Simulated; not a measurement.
**TlAt: 9 runs along one coordinate**

System: TlAt (2 atoms in the cell).
Method: DFT PBE, scalar-relativistic, plane waves, PAW, no spin polarisation.

The 9 runs differ only in the geometry, by an even scaling of the cell at fixed fractional positions. The structure was built on a prototype by a generator; it need not be a known phase.

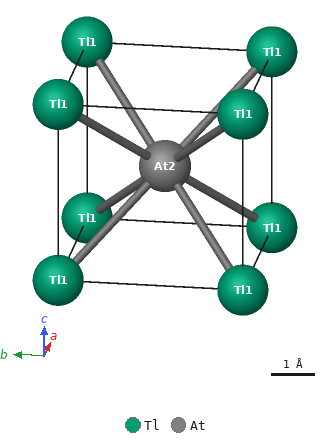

Figure 1. The structure of run 5 (ball-and-stick view of the cell of the calculation, seen at an oblique angle; atoms are numbered from 1 in the order of the input).

**Input of run 5**
```yaml
crystal:
  lattice:
    - [4.3718102059, 0.0, 0.0]
    - [0.0, 4.3718102059, 0.0]
    - [0.0, 0.0, 4.3718102059]
  atoms:
    - { symbol: Tl, position: [0.0, 0.0, 0.0] }
    - { symbol: At, position: [0.5, 0.5, 0.5] }
basis:
  ecutwfc: 600
  ecutrho_ratio: 5
kpoints:
  mp_grid: { grid: [6, 6, 6] }
hamiltonian:
  xc: pbe
scf:
  occupations: { method: gaussian, width: 0.05 }
output:
  forces: true
  stress: true
  eigenvalues: true
```

Command:
```bash
dft run input.yaml --threads 2 --pin off --max-ram 3072MiB --backend cpu --events-out ev --progress --plain --runs-dir out
```

Lattice vectors (Å) and fractional positions of run 5:
```
   4.371810    0.000000    0.000000
   0.000000    4.371810    0.000000
   0.000000    0.000000    4.371810
Tl  0.000000  0.000000  0.000000
At  0.500000  0.500000  0.500000
```

Run 7 differs from it as follows:
```diff
-    - [4.3718102059, 0.0, 0.0]
-    - [0.0, 4.3718102059, 0.0]
-    - [0.0, 0.0, 4.3718102059]
+    - [4.390779885, 0.0, 0.0]
+    - [0.0, 4.390779885, 0.0]
+    - [0.0, 0.0, 4.390779885]
```

**Results, with one run withheld**

```csv
run,volume per atom (Å³),"free energy per atom, from the lowest run given (meV)",pressure (GPa),gap on the mesh (eV)
1,39.213,7.16,1.06,1.26
2,39.835,3.67,0.74,1.29
3,40.665,0.88,0.35,1.33
4,41.495,0.00,0.00,1.36
5,41.779,0.10,−0.11,1.37
6,41.946,0.24,−0.17,1.38
7,42.325,?,?,?
8,44.400,8.91,−0.92,1.46
9,45.644,17.17,−1.20,1.47
```

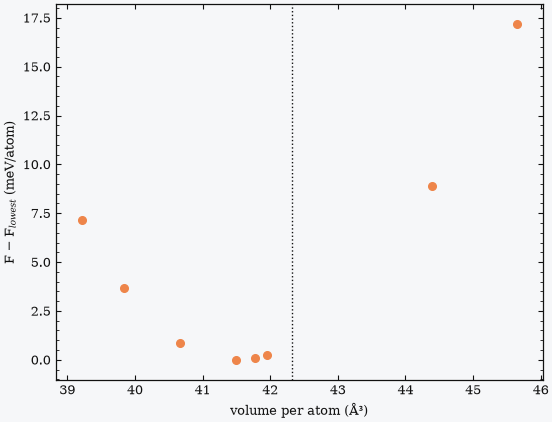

Figure 2. Free energy per atom of the runs given; the dotted line marks run 7.

Estimate the energy of run 7 from the others.

A cubic polynomial in V^(−2/3) (the Birch–Murnaghan form), fitted to the 8 runs given, misses them by under 0.01 meV per atom. With x = V^(−2/3) − 0.08304 Å⁻², it reads F = 0.1032 − 525.05 x + 6.722e+05 x² + 5.129e+06 x³ (meV per atom). At run 7 it gives 0.80 meV per atom, and the run itself gives 0.80. The slope of the fit gives a pressure −dF/dV of −0.30 GPa there, and the run prints −0.30 GPa. The fit has its minimum at 41.498 Å³ per atom, where V d²F/dV² gives 16.2 GPa: the bulk modulus at this level, since symmetry fixes the shape and the positions. The gap on the mesh goes, without turning, from 1.26 eV in run 1 to 1.47 eV in run 9; run 7 has 1.39 eV. These are gaps of this functional on this mesh, which can miss the band edges; they aren't the measured gap.

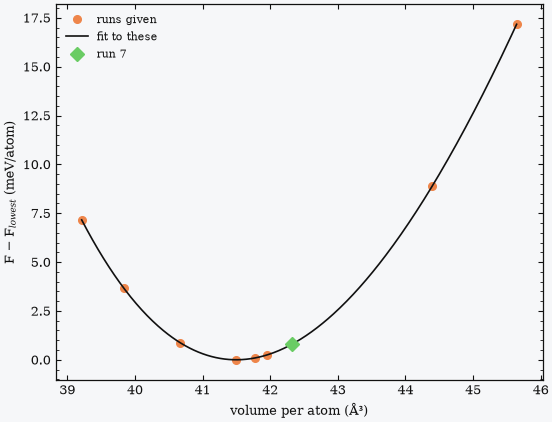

Figure 3. The fit and the withheld run.

**Output, shortened to warnings, some set-up lines, iterations and results (run 7)**
```
Warning: basis.ecutwfc = 600 eV is below the records' recommended 620 eV, and the density's cutoff is lower with it unless basis.ecutrho_ratio is high enough to keep the records' density cutoff: compare with a run at a higher cutoff
Basis set: ecut = 600 eV, 2801 PW (Γ), exchange–correlation on 80×80×80 points (8 copies of the dense FFT grid, shifted against one another)
Symmetry: 48 space group operations
k-points: 20 of 216
Initial density: superposition of atomic densities (chi_scale 0.1, normalization cell, long waves kept (reshape's long-wave potential 0.00 eV rms))
[...]
SCF iter   1: F=—  HF=-29200.138208 eV  |F-HF|=—  |Δ(HF+E_count)|=         —  Δρ=2.38e-2  dr2=8.39e-1  ethr=3.10e-3  ⟨swp⟩=5.5  Hψ=2050  notcnv=0
SCF iter   2: F=—  HF=-29199.848066 eV  |F-HF|=—  |Δ(HF+E_count)|=   2.90e-1  Δρ=7.47e-3  dr2=6.55e-2  ethr=2.21e-3  ⟨swp⟩=4.0  Hψ=1058  notcnv=0
SCF iter   3: F=—  HF=-29199.830246 eV  |F-HF|=—  |Δ(HF+E_count)|=   1.78e-2  Δρ=2.68e-3  dr2=3.84e-3  ethr=1.72e-4  ⟨swp⟩=3.7  Hψ=879  notcnv=0
SCF iter   4: F=—  HF=-29199.831808 eV  |F-HF|=—  |Δ(HF+E_count)|=   1.56e-3  Δρ=4.02e-4  dr2=2.16e-4  ethr=1.01e-5  ⟨swp⟩=3.0  Hψ=903  notcnv=0
SCF iter   5: F=—  HF=-29199.831965 eV  |F-HF|=—  |Δ(HF+E_count)|=   1.57e-4  Δρ=1.18e-4  dr2=9.20e-6  ethr=5.68e-7  ⟨swp⟩=2.0  Hψ=660  notcnv=0
SCF iter   6: F=—  HF=-29199.831972 eV  |F-HF|=—  |Δ(HF+E_count)|=   7.31e-6  Δρ=2.83e-5  dr2=5.84e-7  ethr=2.42e-8  ⟨swp⟩=3.0  Hψ=884  notcnv=0
SCF iter   7: F=-29199.831973 eV  HF=-29199.831973 eV  |F-HF|=2.29e-8  |Δ(HF+E_count)|=   1.16e-6  Δρ=3.94e-6  dr2=1.27e-8  ethr=2.63e-10  ⟨swp⟩=7.3  Hψ=2087  notcnv=0
SCF 1 converged in 7 iterations: F = -29199.831973 eV  dr2 = 1.27e-8
SCF converged after 7 iterations
Free energy (F): -29199.831973 eV
Harris-Foulkes:  -29199.831973 eV  (|F-HF|=2.29e-8)
Internal energy: -29199.831973 eV  (E = F + TS)
E sigma→0 (E₀):  -29199.831973 eV
Fermi energy:    7.124001 eV
--- Per-component energies (eV) ---
  E_band       = -1259.660451
  E_kinetic    = 1204.281378
  E_local      = -9469.931821  (includes V_loc(G=0)·N_el)
  E_nonlocal   = 2325.487391
  E_hartree    = 3156.075143
  E_xc         = -489.980576
  E_vxc        = -445.158163  (∫ρ·V_xc dr)
  E_paw        = -21376.951754  (= ΣΔE_a)
  E_vpaw       = -1186.488099  (= ΣTr[D̂ρ^β])
  E_aug_tail   = -0.000051  (compensation charges beyond the density's cutoff)
  E_ewald      = -4548.811683
  E_smearing   = -0.000000  (= −TS)
  E_closure    = -0.000000  (closes the sum)
  Σ components = -29199.831973   (vs F -29199.831973, Δ=0.00e0)
--- Forces (eV/Å), atoms counted from 1 ---
  atom   1  Tl     0.00000000     0.00000000     0.00000000
  atom   2  At     0.00000000    -0.00000000     0.00000000
  max |Σ_I F_I| component: 1.68e-28 eV/Å
--- Stress (GPa, compression-positive) ---
       -0.303854       0.000000       0.000000
        0.000000      -0.303854       0.000000
        0.000000       0.000000      -0.303854
  P = ⅓ Tr σ = -0.3039 GPa (-3.039 kbar)
```

The program warns: the cutoff is below the recommended one. Spin–orbit coupling is left out, which matters for At and Tl.

Cost: 9 timed runs behind this (PBE single point; inputs of 2 atoms) took 1.7 to 1.9 s of wall time each (median 1.8 s), on 2 threads of Arm Neoverse V2. The hosts were shared with other jobs. The program was a development build.
